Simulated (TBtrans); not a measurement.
# 13 atomic layers of AlSb(001), Sb-terminated, between W(100) leads: one junction, two ways to compute it

The conductance of 13 atomic layers of AlSb(001), Sb-terminated, between W(100) leads, counted for one cell of the surface net, at zero bias, for electrons of each energy, on one geometry (PBE, SIESTA), by DZP basis; SZP basis. SZ, SZP and DZP are atomic-orbital bases of growing size. To fit on one net, parts of the stack are strained in the plane by up to 2.1 %. Spin–orbit coupling is left out. Both spins are treated alike.

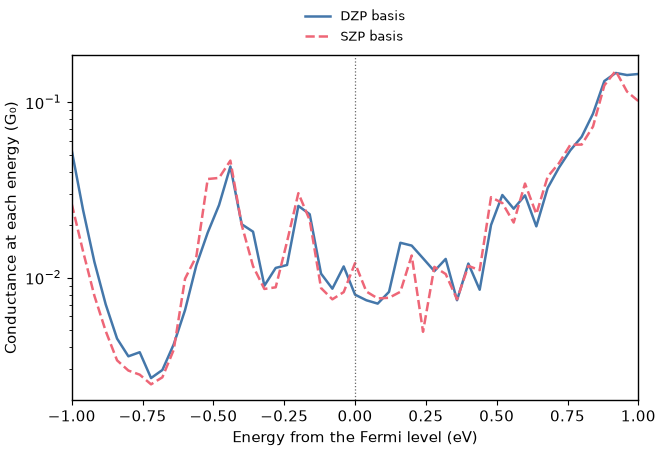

| run | conductance at the Fermi level (G₀ = 2e²/h) |
| --- | --- |
| DZP basis | 0.00799 |
| SZP basis | 0.0121 |

At the Fermi level the largest conductance, 0.0121 G₀ (SZP basis), is 1.5 times the smallest, 0.00799 G₀ (DZP basis). Elsewhere in the window they part by up to a factor of 2.6. Peaks and dips narrower than the step between energies can be missed or misdrawn. PBE makes the gap of a semiconductor too small, which as a rule lets too much through.

Measured cost of this study's runs, whether or not they are used above (TBtrans, transmission, PBE, Al6Sb7W26, 39 atoms, k-mesh 6×6×2, transverse mesh 12×12), all on 4 MPI ranks of Arm Neoverse V1, shared host:

| basis | wall time |
| --- | --- |
| DZP | 6.8 min |
| SZP | 2.3 min |

Each time is that of one step. Some steps read the files of earlier runs, which need not all be listed here.
